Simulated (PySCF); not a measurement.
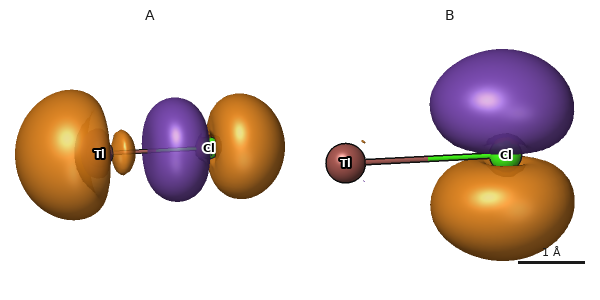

Figure 1: TlCl. Two frontier orbitals, each drawn at the value that holds 80 % of its norm (orange and purple are the two phases), in no order; of a degenerate pair one member is drawn.

Core potentials replace the inner electrons of Tl.

Level of theory: PySCF, PBE0/def2-SVP, non-relativistic Hamiltonian with scalar-relativistic core potentials where named, at a bond length of 2.526 Å.

> Name the orbitals and rank them from lowest to highest energy.

Orbital B: π, occupied, −7.55 eV; mainly on Cl (95 %).
Orbital A: σ, occupied, −7.29 eV; shared between the atoms (Tl 35 %, Cl 65 %).
